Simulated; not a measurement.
# Mo2S4 sheet: levels of theory, part 2 of 2

Aim: for Mo2S4 sheet, compare levels of theory; the runs are relaxing the atoms and single point.

DFT PBE+D3(BJ), scalar-relativistic, plane waves, PAW, and further levels as typed in the inputs. Earlier steps stand in the parts before.

**6. Single point: PBE with spin-orbit coupling**

It takes the final geometry of step 2.

Input file input.yaml:

```yaml
crystal:
  lattice:
    - [3.16, 0.0, 0.0]
    - [-1.58, 2.736640276, 0.0]
    - [0.0, 0.0, 25.28]
  atoms:
    - { symbol: S, position: [0.6666666667, 0.3333333333, 0.3183238146] }
    - { symbol: Mo, position: [0.3333333333, 0.6666666667, 0.3802251952] }
    - { symbol: S, position: [0.6666666667, 0.3333333333, 0.4420590776] }
    - { symbol: S, position: [0.3333333333, 0.6666666667, 0.5579411839] }
    - { symbol: Mo, position: [0.6666666667, 0.3333333333, 0.6197749296] }
    - { symbol: S, position: [0.3333333333, 0.6666666667, 0.6816757991] }
scf:
  occupations: { method: fixed }
  n_extra_bands: 6
output:
  eigenvalues: true
kpoints:
  mp_grid: { grid: [12, 12, 1] }
efield:
  axis: 3
  dipole_correction: true
hamiltonian:
  xc: pbe
  pseudopotentials: { kind: paw_fr }
magnetization:
  noncollinear: true
  spin_orbit: true
```

Launch:

```sh
dft run input.yaml --threads 4 --pin off --max-ram 11264MiB --backend cpu --events-out ev --progress --plain --runs-dir out
```

The program printed, cut to the lines that bear on the results:

```text
[...]
SCF converged after 13 iterations
Stability not checked: this state was not tested for a lower state beside it, because the mixer in use, unlike msr1, does not test its closes by its own steps (another_mixer; see scf.mixing.algorithm and scf.lower_state_search)
Magnetization: |M| = 0.0000 μB,  M = (+0.0000, +0.0000, +0.0000) μB
Absolute magnetization: 0.0000 μB (∫|m|)
  site 0: m = (+0.0000, +0.0000, +0.0000) μB, |m| = 0.0000 μB  (R = 0.99 Å)
  site 1: m = (+0.0000, +0.0000, +0.0000) μB, |m| = 0.0000 μB  (R = 0.99 Å)
  site 2: m = (+0.0000, +0.0000, +0.0000) μB, |m| = 0.0000 μB  (R = 0.99 Å)
  site 3: m = (+0.0000, +0.0000, +0.0000) μB, |m| = 0.0000 μB  (R = 0.99 Å)
  site 4: m = (+0.0000, +0.0000, +0.0000) μB, |m| = 0.0000 μB  (R = 0.99 Å)
  site 5: m = (+0.0000, +0.0000, +0.0000) μB, |m| = 0.0000 μB  (R = 0.99 Å)
Free energy (F): -13527.914036 eV
[...]
E sigma→0 (E₀):  -13527.914036 eV
Fermi energy:    2.511733 eV
Dipole field:    D = -0.000001 V/Å  (p = -0.000001 e·Å, saw-weighted, corrected)
Work function:   Φ+ = 5.4074 eV   Φ− = 5.4073 eV
Levels:          The Fermi level and band energies are counted from a zero that moves with the ramp; work functions are not
[...]
--- Band table (eV; the first three rows and the last of 19) ---
[...]
```

It took 45 s on 4 threads of Arm Neoverse N1, shared host; peak memory 1.5 GiB.

**7. Single point: HSE06, no spin, mesh 6×6×1**

It takes the final geometry of step 2.

Changes to input.yaml since step 6:

```diff
@@ -18,3 +18,3 @@
 kpoints:
-  mp_grid: { grid: [12, 12, 1] }
+  mp_grid: { grid: [6, 6, 1] }
 efield:
@@ -23,6 +23,2 @@
 hamiltonian:
-  xc: pbe
-  pseudopotentials: { kind: paw_fr }
-magnetization:
-  noncollinear: true
-  spin_orbit: true
+  xc: hse06
```

Launch:

```sh
dft run input.yaml --threads 4 --pin off --max-ram 11264MiB --backend cpu --events-out ev --progress --plain --runs-dir out
```

The program printed, cut to the lines that bear on the results:

```text
Warning: RAYON_NUM_THREADS=4 ignored (pool sized by the plan → 4); use --threads N
scf.n_extra_bands = 6 over 26 filled bands (N_el = 52.0): the run solves 32 bands
[...]
[... 3 set-up lines as earlier in the session ...]
Functional definition: HSE06
[...]
davidson cushion auto → on  (no smearing: the cushion is to keep the highest requested band from converging to the state above it; pin scf.eigensolver.cushion to override)
Crystal: 6 atoms, lattice volume = 218.616 Å³
Basis set: ecut = 420 eV, 4201 PW (Γ)
Bands: 32, of which v1, the nominal top of the filled ones, is band 26 counted from 1 (25 counted from 0)
[... 1 set-up line as earlier in the session ...]
k-points: 7 of 36 (time reversal used)
[...]
hybrid outer 2: dexx = +3.627e-6 eV, tail = 1.07e-7 eV, Δε = 3.39e-3 eV (about 1.75e-4 eV left of the loop's levels)
hybrid SCF converged: 2 outer / 16 inner (+6 warm-up), last move |dexx| = 3.63e-6 eV, tail = 1.07e-7 eV
Stability not checked: this state was not tested for a lower state beside it, because the functional holds exact exchange (a hybrid, or Hartree-Fock), whose exchange loop this test does not read (fock_operator; see scf.lower_state_search)
Free energy (F): -13531.595206 eV
Frozen-core exchange: fock
[...]
E sigma→0 (E₀):  -13531.595206 eV
Fermi energy:    2.084766 eV
Dipole field:    D = 0.000062 V/Å  (p = 0.000075 e·Å, saw-weighted, corrected)
Work function:   Φ+ = 5.8579 eV   Φ− = 5.8594 eV
Levels:          The Fermi level and band energies are counted from a zero that moves with the ramp; work functions are not
[...]
--- Band table (eV; the first three rows and the last of 7) ---
[...]
```

Wall time 44 s (4 threads of Arm Neoverse N1, shared host); peak memory 2.4 GiB.

**8. Single point: HSE06 with spin-orbit coupling**

It takes the final geometry of step 2.

Changes to input.yaml since step 7:

```diff
@@ -14,5 +14,9 @@
   occupations: { method: fixed }
-  n_extra_bands: 6
+  n_extra_bands: 8
 output:
   eigenvalues: true
+  write_density: true
+  write_potential: true
+  elf: true
+  volumetric_format: npy
 kpoints:
@@ -24 +28,5 @@
   xc: hse06
+  pseudopotentials: { kind: paw_fr }
+magnetization:
+  noncollinear: true
+  spin_orbit: true
```

Launch:

```sh
dft run input.yaml --threads 4 --pin off --max-ram 11264MiB --backend cpu --events-out ev --progress --plain --runs-dir out
```

The program printed, cut to the lines that bear on the results:

```text
Warning: efield: disabling space-group detection — the sawtooth potential, wherever it has a slope (no amplitude and no dipole across the cell leave it none), breaks every operation that moves the coordinate along the field axis, and those that it keeps are not imposed on two spinor [...]
Warning: RAYON_NUM_THREADS=4 ignored (pool sized by the plan → 4); use --threads N
scf.n_extra_bands = 8 over 52 filled bands (N_el = 52.0): the run solves 60 bands
[...]
Pseudopotentials: kind: paw_fr
Pseudopotential: S, paw_fr, valence charge 6, recommended cutoff 420 eV (normal), S.paw#standard-fr
Pseudopotential: Mo, paw_fr, valence charge 14, recommended cutoff 420 eV (normal), Mo.paw#standard-fr
[... 1 set-up line as earlier in the session ...]
[...]
davidson cushion auto → on  (no smearing: the cushion is to keep the highest requested band from converging to the state above it; pin scf.eigensolver.cushion to override)
non-collinear run that drives no moment, with spin-orbit: no starting moment large enough to seed its density (crystal.atoms[].spin), no starting occupations that ask for one, no magnetisation constraint and no magnetic field, so the semilocal B_xc is pinned to zero
[...]
WARN: The output density's exchange-correlation potential varies sharply where the density is thin. Do not read a vacuum level from v_tot or v_xc, or from such a field of the output density. On a cell that repeats whose density bears no net charge and no dipole along the vacuum's axis use [...]
hybrid SCF converged: 2 outer / 15 inner (+9 warm-up), last move |dexx| = 1.91e-5 eV, tail = 1.80e-7 eV
Magnetization: |M| = 0.0000 μB,  M = (+0.0000, +0.0000, +0.0000) μB
Absolute magnetization: 0.0000 μB (∫|m|)
  site 0: m = (+0.0000, +0.0000, +0.0000) μB, |m| = 0.0000 μB  (R = 0.99 Å)
  site 1: m = (+0.0000, +0.0000, +0.0000) μB, |m| = 0.0000 μB  (R = 0.99 Å)
  site 2: m = (+0.0000, +0.0000, +0.0000) μB, |m| = 0.0000 μB  (R = 0.99 Å)
  site 3: m = (+0.0000, +0.0000, +0.0000) μB, |m| = 0.0000 μB  (R = 0.99 Å)
  site 4: m = (+0.0000, +0.0000, +0.0000) μB, |m| = 0.0000 μB  (R = 0.99 Å)
  site 5: m = (+0.0000, +0.0000, +0.0000) μB, |m| = 0.0000 μB  (R = 0.99 Å)
Free energy (F): -13529.427380 eV
Frozen-core exchange: fock
[...]
E sigma→0 (E₀):  -13529.427380 eV
Fermi energy:    2.090399 eV
Dipole field:    D = 0.000040 V/Å  (p = 0.000049 e·Å, saw-weighted, corrected)
Work function:   Φ+ = 5.8531 eV   Φ− = 5.8541 eV
Levels:          The Fermi level and band energies are counted from a zero that moves with the ramp; work functions are not
[...]
--- Band table (eV; the first three rows and the last of 20) ---
[...]
```

Wall time 14 min (4 threads of Arm Neoverse N1, shared host); peak memory 8.8 GiB.

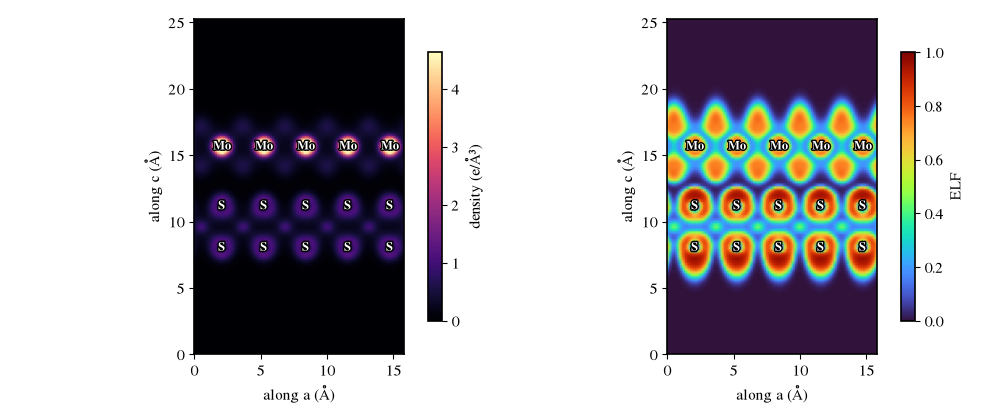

Density (left) and ELF (right) in a lattice plane of the grid's cell (edges 3.16 and 25.28 Å, at 0.333 of the third edge), which holds S and Mo. Only atoms in the plane are labelled; the density scale stops at 4.63 e/Å³. Both are smooth fields of the valence electrons: close to the nuclei they are not physical.

Maxima of ELF outside the ion cores: 0.96 beside S, off the lines to its neighbours, 0.9 Å from S; 0.87 on the S–Mo line, 0.8 Å from S; 0.48 between the atoms, 1.8 Å from Mo.

**9. The runs side by side**

This closing draws on all 2 parts.

```
step                           level   k mesh  energy (eV)  gap on the mesh (eV)    time
   2                      PBE+D3(BJ)  12×12×1   -13527.801                  1.20    34 s
   3                             LDA  12×12×1   -13169.616                  1.14   7.2 s
   4                             PBE  12×12×1   -13525.557                  1.20   7.3 s
   5                          r2SCAN  12×12×1   -13564.238                  1.31    18 s
   6    PBE with spin-orbit coupling  12×12×1   -13527.914                  1.19    45 s
   7                           HSE06    6×6×1   -13531.595                  1.72    44 s
   8  HSE06 with spin-orbit coupling    6×6×1   -13529.427                  1.71  14 min
```

Totals of different systems or levels have different zeros; only balanced differences at one level mean anything.

In words: The rows set the runs side by side; convergence of the settings was not tested in this session.
